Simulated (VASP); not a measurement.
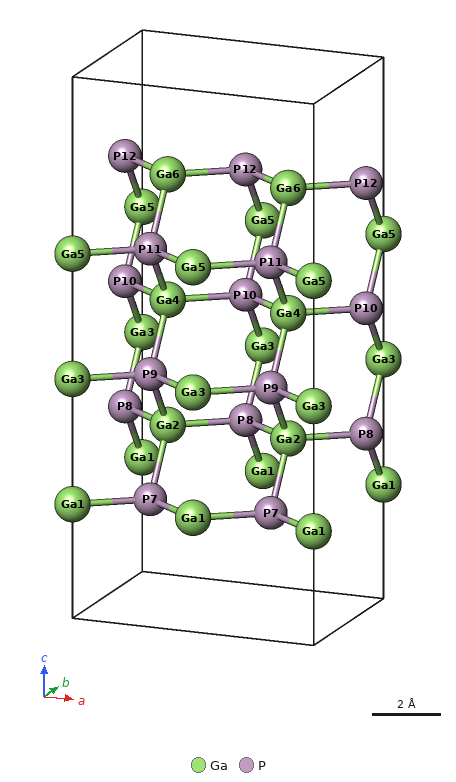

Figure 1. The starting structure (ball-and-stick view of the 2 × 1 repeat of the cell, with the vacuum cut short, seen slightly off an axis; atoms are numbered from 1 in the order of the input). Near neighbours in the crystal (not all of them lie inside the picture): Ga has 3 P at 2.35 Å; Ga has 4 P at 2.35 Å; P has 3 Ga at 2.35 Å; P has 4 Ga at 2.35 Å.

**Geometry relaxation of GaP (part 1 of 3)**

GaP (slab, 12 atoms in the cell), computed with Kohn-Sham DFT of a periodic cell, r2SCAN with rVV10, VASP PAW PBE potentials, recommended (VASP 6.6.1).

The run did not end well. It belongs to a series of runs on one base structure; here: ladder = r2scan-rvv10.

### INCAR
```
  ALGO = Normal
  BPARAM = 11.95
  CPARAM = 0.0093
  DIPOL = 0.5 0.5 0.500
  EDIFF = 1E-6
  EDIFFG = -0.02
  ENCUT = 520
  IBRION = 2
  IDIPOL = 3
  ISIF = 2
  ISMEAR = 0
  IVDW_NL = 2
  KPAR = 4
  LASPH = T
  LCHARG = F
  LDIPOL = T
  LMIXTAU = T
  LREAL = F
  LUSE_VDW = T
  LWAVE = F
  METAGGA = R2SCAN
  NELM = 120
  NSW = 90
  PREC = Accurate
  SIGMA = 0.05
```

### KPOINTS
```
k-points
0
Gamma
  10 7 1
```

### POSCAR
```
GaP
1.0
    3.8428849500      0.0000000000      0.0000000000
    0.0000000000      5.4346600000      0.0000000000
    0.0000000000      0.0000000000     30.3613670500
Ga P
6 6
Direct
    0.0000000000      0.0000000000      0.3417847900
    0.5000000000      0.5000000000      0.4050695600
    0.0000000000      0.0000000000      0.4683576200
    0.5000000000      0.5000000000      0.5316423800
    0.0000000000      0.0000000000      0.5949271500
    0.5000000000      0.5000000000      0.6582152100
    0.5000000000      0.2500000000      0.3417847900
    0.0000000000      0.7500000000      0.4050695600
    0.5000000000      0.2500000000      0.4683576200
    0.0000000000      0.7500000000      0.5316423800
    0.5000000000      0.2500000000      0.5949271500
    0.0000000000      0.7500000000      0.6582152100
```

Hardware: 4 threads of AMD EPYC (Zen 5), 192 GiB of memory available, shared host.

Launch command:
```bash
cat potpaw_PBE.64/Ga_d/POTCAR potpaw_PBE.64/P/POTCAR > POTCAR
mpirun -np 4 vasp_std > vasp.out
```

### OSZICAR
```
N       E                     dE             d eps       ncg     rms          rms(c)
DAV:   1     0.850533982600E+03    0.85053E+03   -0.48021E+04  3264   0.177E+03
DAV:   2    -0.160692782567E+01   -0.85214E+03   -0.82941E+03  3704   0.437E+02
DAV:   3    -0.125957839885E+03   -0.12435E+03   -0.12123E+03  3616   0.162E+02
DAV:   4    -0.135941745581E+03   -0.99839E+01   -0.99086E+01  4056   0.442E+01
DAV:   5    -0.136260084003E+03   -0.31834E+00   -0.31726E+00  4520   0.746E+00    0.122E+01
DAV:   6    -0.131521788305E+03    0.47383E+01   -0.50332E+00  4296   0.212E+01    0.758E+00
DAV:   7    -0.125393509806E+03    0.61283E+01   -0.26320E+00  3440   0.790E+00    0.221E+00
DAV:   8    -0.131393758209E+03   -0.60002E+01   -0.10352E+00  3440   0.824E+00    0.133E+00
DAV:   9    -0.125898111920E+03    0.54956E+01   -0.59644E-01  3352   0.502E+00    0.272E-01
DAV:  10    -0.128738321744E+03   -0.28402E+01   -0.26681E-01  3328   0.401E+00    0.276E-01
DAV:  11    -0.127744097101E+03    0.99422E+00   -0.34870E-02  3464   0.166E+00    0.100E-01
DAV:  12    -0.127242240070E+03    0.50186E+00   -0.63735E-03  3624   0.915E-01    0.735E-02
DAV:  13    -0.126711730683E+03    0.53051E+00   -0.68205E-03  3400   0.640E-01    0.598E-02
DAV:  14    -0.125473284432E+03    0.12384E+01   -0.33342E-02  3296   0.132E+00    0.753E-02
DAV:  15    -0.125234196055E+03    0.23909E+00   -0.32605E-03  3744   0.449E-01    0.514E-02
DAV:  16    -0.124929061408E+03    0.30513E+00   -0.30883E-03  3280   0.396E-01    0.494E-02
DAV:  17    -0.123613879026E+03    0.13152E+01   -0.59376E-02  3136   0.147E+00    0.104E-01
DAV:  18    -0.123011024841E+03    0.60285E+00   -0.19601E-02  3368   0.883E-01    0.111E-01
DAV:  19    -0.123212378939E+03   -0.20135E+00   -0.28194E-03  3256   0.294E-01    0.108E-01
DAV:  20    -0.123382484852E+03   -0.17011E+00   -0.15596E-03  3440   0.233E-01    0.107E-01
DAV:  21    -0.123238265105E+03    0.14422E+00   -0.94094E-04  3256   0.175E-01    0.965E-02
DAV:  22    -0.120874935210E+03    0.23633E+01   -0.31285E-01  3072   0.248E+00    0.857E-02
DAV:  23    -0.120878622786E+03   -0.36876E-02   -0.62513E-03  3880   0.437E-01    0.126E-01
DAV:  24    -0.120921862548E+03   -0.43240E-01   -0.45642E-03  3176   0.369E-01    0.140E-01
DAV:  25    -0.120882973276E+03    0.38889E-01   -0.22903E-03  3232   0.251E-01    0.141E-01
DAV:  26    -0.120870749945E+03    0.12223E-01   -0.13192E-02  3104   0.602E-01    0.132E-01
DAV:  27    -0.120984945647E+03   -0.11420E+00   -0.25761E-02  3184   0.749E-01    0.138E-01
DAV:  28    -0.121070302136E+03   -0.85356E-01   -0.63161E-03  3448   0.362E-01    0.133E-01
DAV:  29    -0.121205672483E+03   -0.13537E+00   -0.13360E-02  3136   0.536E-01    0.114E-01
DAV:  30    -0.121267640044E+03   -0.61968E-01   -0.29211E-03  3472   0.283E-01    0.111E-01
DAV:  31    -0.121255330476E+03    0.12310E-01   -0.27789E-04  3360   0.758E-02    0.111E-01
DAV:  32    -0.121268744109E+03   -0.13414E-01   -0.16462E-04  3400   0.571E-02    0.113E-01
DAV:  33    -0.121331131970E+03   -0.62388E-01   -0.33725E-03  3184   0.260E-01    0.121E-01
DAV:  34    -0.121468220742E+03   -0.13709E+00   -0.25896E-02  3104   0.773E-01    0.170E-01
DAV:  35    -0.121472486476E+03   -0.42657E-02   -0.82111E-04  4152   0.148E-01    0.178E-01
DAV:  36    -0.121467721529E+03    0.47649E-02   -0.96103E-05  3376   0.499E-02    0.178E-01
DAV:  37    -0.121471048509E+03   -0.33270E-02   -0.92217E-04  3152   0.152E-01    0.204E-01
DAV:  38    -0.121475500176E+03   -0.44517E-02   -0.19288E-04  3464   0.762E-02    0.212E-01
DAV:  39    -0.121475474203E+03    0.25973E-04   -0.87149E-06  2992   0.111E-02    0.213E-01
DAV:  40    -0.121481552113E+03   -0.60779E-02   -0.29235E-04  3168   0.883E-02    0.215E-01
DAV:  41    -0.121484482411E+03   -0.29303E-02   -0.52400E-05  3080   0.456E-02    0.208E-01
DAV:  42    -0.121485130173E+03   -0.64776E-03   -0.51543E-06  3232   0.127E-02    0.206E-01
DAV:  43    -0.121484091087E+03    0.10391E-02   -0.59054E-05  2984   0.457E-02    0.210E-01
DAV:  44    -0.121483813927E+03    0.27716E-03   -0.77127E-06  3224   0.394E-02    0.203E-01
DAV:  45    -0.121488832697E+03   -0.50188E-02   -0.11381E-04  3152   0.134E-01    0.178E-01
DAV:  46    -0.121499977696E+03   -0.11145E-01   -0.16047E-03  3232   0.253E-01    0.170E-01
DAV:  47    -0.121503422074E+03   -0.34444E-02   -0.33265E-04  3456   0.159E-01    0.180E-01
DAV:  48    -0.121502598082E+03    0.82399E-03   -0.43297E-05  3304   0.341E-02    0.181E-01
DAV:  49    -0.121502310941E+03    0.28714E-03   -0.20101E-06  2768   0.131E-02    0.179E-01
DAV:  50    -0.121502101239E+03    0.20970E-03   -0.24283E-06  2376   0.845E-03    0.178E-01
DAV:  51    -0.121524482280E+03   -0.22381E-01   -0.24414E-02  3072   0.791E-01    0.184E-01
DAV:  52    -0.121524793080E+03   -0.31080E-03   -0.50337E-04  3928   0.127E-01    0.178E-01
DAV:  53    -0.121524542159E+03    0.25092E-03   -0.29755E-05  3400   0.448E-02    0.182E-01
DAV:  54    -0.121523322813E+03    0.12193E-02   -0.21000E-03  3088   0.253E-01    0.217E-01
DAV:  55    -0.121522469189E+03    0.85362E-03   -0.11561E-04  4272   0.616E-02    0.224E-01
DAV:  56    -0.121505149450E+03    0.17320E-01   -0.29226E-02  3080   0.925E-01    0.265E-01
DAV:  57    -0.121505288685E+03   -0.13924E-03   -0.86362E-04  3984   0.172E-01    0.263E-01
DAV:  58    -0.121513476332E+03   -0.81876E-02   -0.12083E-02  3080   0.541E-01    0.250E-01
DAV:  59    -0.121517006531E+03   -0.35302E-02   -0.27201E-03  3376   0.340E-01    0.220E-01
DAV:  60    -0.121511269724E+03    0.57368E-02   -0.70466E-03  3072   0.467E-01    0.182E-01
DAV:  61    -0.121463190729E+03    0.48079E-01   -0.31995E-02  3096   0.938E-01    0.150E-01
DAV:  62    -0.121442117441E+03    0.21073E-01   -0.53387E-03  3720   0.393E-01    0.129E-01
DAV:  63    -0.121441983344E+03    0.13410E-03   -0.23614E-04  3688   0.716E-02    0.129E-01
DAV:  64    -0.121440969071E+03    0.10143E-02   -0.39978E-05  3320   0.392E-02    0.126E-01
DAV:  65    -0.121441515074E+03   -0.54600E-03   -0.64264E-06  2880   0.149E-02    0.126E-01
DAV:  66    -0.120902407766E+03    0.53911E+00   -0.21493E-01  3088   0.183E+00    0.133E-01
DAV:  67    -0.120915696825E+03   -0.13289E-01   -0.49329E-03  3976   0.367E-01    0.114E-01
DAV:  68    -0.120967878591E+03   -0.52182E-01   -0.28767E-03  3272   0.240E-01    0.129E-01
DAV:  69    -0.120983248965E+03   -0.15370E-01   -0.27972E-04  3608   0.851E-02    0.132E-01
DAV:  70    -0.120996162791E+03   -0.12914E-01   -0.14457E-04  3272   0.605E-02    0.131E-01
DAV:  71    -0.120977285238E+03    0.18878E-01   -0.86372E-03  3664   0.692E-01    0.145E-01
DAV:  72    -0.120966535006E+03    0.10750E-01   -0.13947E-03  3208   0.211E-01    0.133E-01
DAV:  73    -0.120977821857E+03   -0.11287E-01   -0.12475E-04  3504   0.588E-02    0.132E-01
DAV:  74    -0.120972721574E+03    0.51003E-02   -0.39499E-05  3328   0.331E-02    0.131E-01
DAV:  75    -0.121001971931E+03   -0.29250E-01   -0.39560E-03  3216   0.340E-01    0.115E-01
DAV:  76    -0.120915414930E+03    0.86557E-01   -0.15249E-02  3200   0.785E-01    0.191E-01
DAV:  77    -0.120886798652E+03    0.28616E-01   -0.20358E-03  3408   0.294E-01    0.271E-01
DAV:  78    -0.120904925856E+03   -0.18127E-01   -0.71045E-04  3176   0.155E-01    0.261E-01
DAV:  79    -0.120899911868E+03    0.50140E-02   -0.13613E-04  3424   0.786E-02    0.280E-01
DAV:  80    -0.120908251047E+03   -0.83392E-02   -0.54350E-04  3128   0.147E-01    0.245E-01
DAV:  81    -0.120918796526E+03   -0.10545E-01   -0.22555E-04  3328   0.102E-01    0.210E-01
DAV:  82    -0.120909983411E+03    0.88131E-02   -0.29608E-04  3104   0.104E-01    0.218E-01
DAV:  83    -0.120910745857E+03   -0.76245E-03   -0.82659E-06  3448   0.163E-02    0.219E-01
DAV:  84    -0.120907304127E+03    0.34417E-02   -0.52363E-05  2600   0.543E-02    0.218E-01
DAV:  85    -0.120938943452E+03   -0.31639E-01   -0.18912E-03  3168   0.321E-01    0.225E-01
DAV:  86    -0.120953910483E+03   -0.14967E-01   -0.43259E-04  3192   0.142E-01    0.216E-01
DAV:  87    -0.120947283193E+03    0.66273E-02   -0.41608E-04  3352   0.150E-01    0.224E-01
DAV:  88    -0.120954332578E+03   -0.70494E-02   -0.20232E-04  3088   0.931E-02    0.219E-01
DAV:  89    -0.120961226929E+03   -0.68944E-02   -0.56601E-04  3400   0.160E-01    0.213E-01
DAV:  90    -0.120972528356E+03   -0.11301E-01   -0.22414E-04  3248   0.129E-01    0.222E-01
DAV:  91    -0.120965452012E+03    0.70763E-02   -0.10883E-03  3904   0.283E-01    0.244E-01
DAV:  92    -0.121019938135E+03   -0.54486E-01   -0.27956E-03  3408   0.279E-01    0.214E-01
DAV:  93    -0.121064092364E+03   -0.44154E-01   -0.16164E-03  3104   0.252E-01    0.164E-01
DAV:  94    -0.121140004386E+03   -0.75912E-01   -0.51036E-03  3072   0.362E-01    0.112E-01
DAV:  95    -0.121213071687E+03   -0.73067E-01   -0.42536E-03  3120   0.346E-01    0.707E-02
DAV:  96    -0.121189851363E+03    0.23220E-01   -0.11303E-03  3088   0.211E-01    0.594E-02
DAV:  97    -0.121187950754E+03    0.19006E-02   -0.52418E-05  3856   0.597E-02    0.588E-02
DAV:  98    -0.121175292176E+03    0.12659E-01   -0.12727E-04  3184   0.645E-02    0.623E-02
DAV:  99    -0.121256674568E+03   -0.81382E-01   -0.50751E-03  3224   0.339E-01    0.496E-02
DAV: 100    -0.121330056321E+03   -0.73382E-01   -0.50450E-03  3096   0.372E-01    0.388E-02
DAV: 101    -0.121315281600E+03    0.14775E-01   -0.11130E-03  3176   0.189E-01    0.551E-02
DAV: 102    -0.121318196939E+03   -0.29153E-02   -0.48184E-05  3664   0.376E-02    0.581E-02
DAV: 103    -0.121319796926E+03   -0.16000E-02   -0.45202E-06  3128   0.231E-02    0.596E-02
DAV: 104    -0.121318780455E+03    0.10165E-02   -0.24567E-05  2848   0.309E-02    0.605E-02
DAV: 105    -0.121317622476E+03    0.11580E-02   -0.19544E-05  2648   0.255E-02    0.630E-02
DAV: 106    -0.121367299738E+03   -0.49677E-01   -0.30021E-03  3160   0.305E-01    0.524E-02
DAV: 107    -0.121387051890E+03   -0.19752E-01   -0.88780E-04  3072   0.174E-01    0.547E-02
DAV: 108    -0.121396734540E+03   -0.96827E-02   -0.15702E-04  3456   0.705E-02    0.561E-02
DAV: 109    -0.121410399285E+03   -0.13665E-01   -0.32978E-04  3264   0.106E-01    0.505E-02
DAV: 110    -0.121425036063E+03   -0.14637E-01   -0.40960E-04  3136   0.110E-01    0.470E-02
DAV: 111    -0.121456067531E+03   -0.31031E-01   -0.37270E-03  3072   0.325E-01    0.419E-02
DAV: 112    -0.121474170761E+03   -0.18103E-01   -0.17969E-03  3320   0.257E-01    0.382E-02
DAV: 113    -0.121492885940E+03   -0.18715E-01   -0.44871E-03  3072   0.364E-01    0.362E-02
DAV: 114    -0.121499176351E+03   -0.62904E-02   -0.27115E-03  3216   0.296E-01    0.373E-02
DAV: 115    -0.121501661738E+03   -0.24854E-02   -0.36355E-03  3120   0.334E-01    0.375E-02
DAV: 116    -0.121496692985E+03    0.49688E-02   -0.51307E-03  3136   0.386E-01    0.448E-02
DAV: 117    -0.121488446184E+03    0.82468E-02   -0.92069E-04  3792   0.161E-01    0.535E-02
DAV: 118    -0.121488823542E+03   -0.37736E-03   -0.77749E-04  3224   0.175E-01    0.530E-02
DAV: 119    -0.121497637678E+03   -0.88141E-02   -0.98066E-04  3496   0.193E-01    0.426E-02
DAV: 120    -0.121503265042E+03   -0.56274E-02   -0.70389E-04  3664   0.164E-01
   1 F= -.12150327E+03 E0= -.12150327E+03  d E =-.121503E+03
       N       E                     dE             d eps       ncg     rms          rms(c)
DAV:   1    -0.121673244756E+03   -0.17561E+00   -0.88808E+01  3800   0.362E+01    0.158E+00
DAV:   2    -0.122024049120E+03   -0.35080E+00   -0.33444E+00  3768   0.913E+00    0.558E-01
DAV:   3    -0.122081121642E+03   -0.57073E-01   -0.32001E-01  3944   0.334E+00    0.474E-01
DAV:   4    -0.122074193562E+03    0.69281E-02   -0.46430E-02  3248   0.184E+00    0.310E-01
DAV:   5    -0.122074381833E+03   -0.18827E-03   -0.35229E-02  3224   0.147E+00    0.119E-01
DAV:   6    -0.122077961961E+03   -0.35801E-02   -0.14734E-02  3144   0.878E-01    0.693E-02
DAV:   7    -0.122070640346E+03    0.73216E-02   -0.69257E-03  3208   0.758E-01    0.562E-02
DAV:   8    -0.122070937819E+03   -0.29747E-03   -0.13720E-03  3808   0.292E-01    0.408E-02
DAV:   9    -0.122072389506E+03   -0.14517E-02   -0.20938E-03  3088   0.280E-01    0.256E-02
DAV:  10    -0.122070892401E+03    0.14971E-02   -0.45476E-04  3216   0.145E-01    0.120E-02
DAV:  11    -0.122070646395E+03    0.24601E-03   -0.64618E-04  3104   0.142E-01    0.704E-03
DAV:  12    -0.122070104050E+03    0.54235E-03   -0.60990E-04  3088   0.146E-01    0.560E-03
DAV:  13    -0.122069625638E+03    0.47841E-03   -0.19577E-04  3288   0.873E-02    0.555E-03
DAV:  14    -0.122068902307E+03    0.72333E-03   -0.50031E-04  3080   0.129E-01    0.507E-03
DAV:  15    -0.122067782672E+03    0.11196E-02   -0.88564E-04  3072   0.166E-01    0.481E-03
DAV:  16    -0.122067425427E+03    0.35724E-03   -0.17902E-04  3408   0.790E-02    0.451E-03
DAV:  17    -0.122067731307E+03   -0.30588E-03   -0.13658E-04  3072   0.666E-02    0.491E-03
DAV:  18    -0.122066822314E+03    0.90899E-03   -0.12898E-03  3264   0.211E-01    0.272E-03
DAV:  19    -0.122065319246E+03    0.15031E-02   -0.14356E-03  3120   0.200E-01    0.254E-03
DAV:  20    -0.122065496921E+03   -0.17767E-03   -0.12413E-04  3984   0.600E-02    0.318E-03
DAV:  21    -0.122065384915E+03    0.11201E-03   -0.89397E-06  2688   0.164E-02    0.300E-03
DAV:  22    -0.122064927581E+03    0.45733E-03   -0.31068E-04  3056   0.877E-02    0.152E-03
DAV:  23    -0.122064747740E+03    0.17984E-03   -0.77488E-04  3096   0.144E-01    0.193E-03
DAV:  24    -0.122064804171E+03   -0.56431E-04   -0.15055E-05  3216   0.178E-02    0.188E-03
DAV:  25    -0.122064710685E+03    0.93486E-04   -0.14375E-05  2416   0.193E-02    0.150E-03
DAV:  26    -0.122064731323E+03   -0.20638E-04   -0.51529E-04  3056   0.109E-01    0.857E-04
DAV:  27    -0.122064910711E+03   -0.17939E-03   -0.19096E-05  2456   0.212E-02    0.117E-03
DAV:  28    -0.122064665996E+03    0.24471E-03   -0.72804E-05  2496   0.405E-02    0.132E-03
DAV:  29    -0.122064839195E+03   -0.17320E-03   -0.28187E-04  2832   0.799E-02    0.823E-04
DAV:  30    -0.122064940027E+03   -0.10083E-03   -0.47723E-05  2496   0.322E-02    0.611E-04
DAV:  31    -0.122064946953E+03   -0.69263E-05   -0.25768E-06  2496   0.764E-03    0.921E-04
DAV:  32    -0.122064947973E+03   -0.10196E-05   -0.68640E-06  2336   0.126E-02    0.967E-04
DAV:  33    -0.122064965391E+03   -0.17418E-04   -0.16334E-06  2056   0.626E-03    0.607E-04
DAV:  34    -0.122065016083E+03   -0.50692E-04   -0.38459E-05  2440   0.248E-02    0.425E-04
DAV:  35    -0.122065025570E+03   -0.94875E-05   -0.82182E-06  2552   0.116E-02    0.272E-04
DAV:  36    -0.122065025788E+03   -0.21806E-06   -0.59058E-07  2424   0.331E-03
   2 F= -.12206503E+03 E0= -.12206503E+03  d E =-.561761E+00
       N       E                     dE             d eps       ncg     rms          rms(c)
DAV:   1    -0.114220289028E+03    0.78447E+01   -0.10353E+03  3672   0.195E+02    0.693E+00
DAV:   2    -0.121988563836E+03   -0.77683E+01   -0.81541E+01  3688   0.508E+01    0.248E+00
DAV:   3    -0.122211259248E+03   -0.22270E+00   -0.63203E+00  3560   0.205E+01    0.174E+00
DAV:   4    -0.122267777457E+03   -0.56518E-01   -0.96957E-01  4344   0.930E+00    0.189E+00
DAV:   5    -0.122288749527E+03   -0.20972E-01   -0.17508E-01  3512   0.349E+00    0.128E+00
DAV:   6    -0.122288858137E+03   -0.10861E-03   -0.83485E-02  3456   0.237E+00    0.411E-01
DAV:   7    -0.122297358845E+03   -0.85007E-02   -0.26192E-02  3384   0.155E+00    0.521E-01
DAV:   8    -0.122297552649E+03   -0.19380E-03   -0.92543E-03  3688   0.613E-01    0.470E-01
DAV:   9    -0.122298563024E+03   -0.10104E-02   -0.12584E-03  3432   0.313E-01    0.429E-01
DAV:  10    -0.122297359905E+03    0.12031E-02   -0.28989E-03  3296   0.793E-01    0.980E-02
DAV:  11    -0.122299854448E+03   -0.24945E-02   -0.31492E-03  3432   0.365E-01    0.124E-01
DAV:  12    -0.122300110790E+03   -0.25634E-03   -0.53059E-04  3392   0.269E-01    0.102E-01
DAV:  13    -0.122300070990E+03    0.39800E-04   -0.14473E-04  3544   0.829E-02    0.107E-01
DAV:  14    -0.122300130859E+03   -0.59869E-04   -0.30661E-05  3296   0.539E-02    0.107E-01
DAV:  15    -0.122300025773E+03    0.10509E-03   -0.14205E-04  3272   0.220E-01    0.603E-02
DAV:  16    -0.122300985334E+03   -0.95956E-03   -0.82671E-04  3200   0.530E-01    0.822E-02
```

Time and hardware: the VASP run behind this (12 atoms in its input) was stopped at its time limit after 3.4 h of wall time on 4 MPI ranks of AMD EPYC 9R45 (Zen 5). The machine was shared with other jobs.
